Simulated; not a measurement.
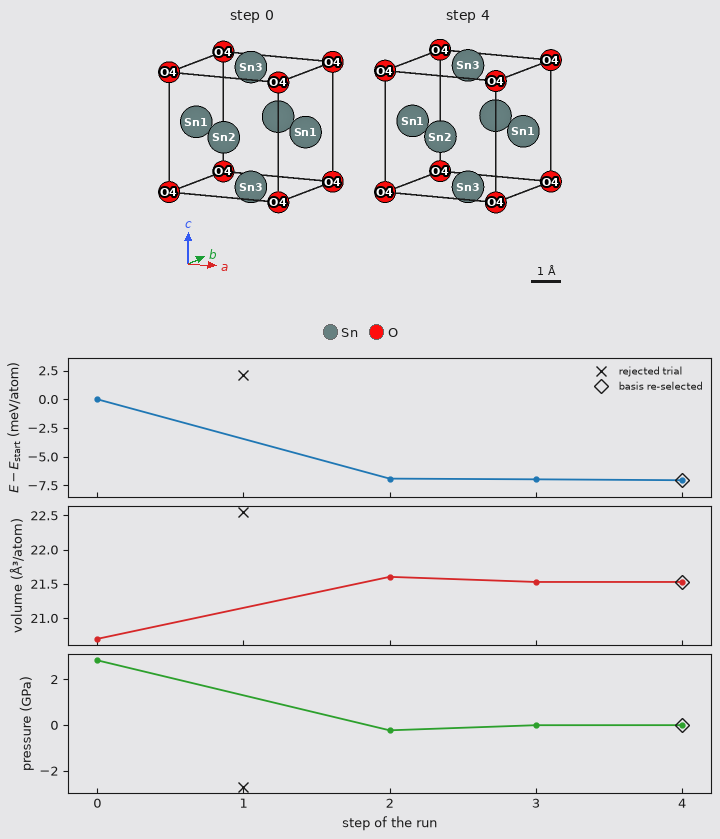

First and last geometry of a relaxation of solid Sn3O (built on the Cu3Au (L1_2)_221 type), with the history of the run. Style: ball-and-stick. Shown: the cell of the calculation, slightly off an axis.

Case: Cu3Au (L1_2) type (Pm-3m, No. 221).

Theory: DFT r2SCAN, scalar-relativistic, plane waves, PAW. (plane-wave cutoff 500 eV; k-point mesh 10 × 10 × 10; occupations gaussian; smearing width 0.1 eV; no spin polarisation; cell and atoms relaxed; force threshold 0.01 eV/Å; at most 80 steps)

Did the run converge, and what did it change?

It converged. The energy falls by 7.0 meV per atom in 2 accepted moves (4 points after the start). All forces vanish by symmetry, so only the cell relaxes. The pressure goes from 2.83 to 0.00 GPa. The line search rejected the trial step at point 1 of the run, counted from 0. At 1 point the geometry stayed and the basis and grid were re-selected for the new cell (energy shift of 0.1 meV per atom at most each time). The atoms keep their places relative to the cell (all moves are under 0.005 Å). The volume changes by +4.0 %, with a = b = c 4.358 → 4.416 Å (+1.3 %). The space group stays Pm-3m (No. 221). The run took roughly 90 core-seconds on a shared host.
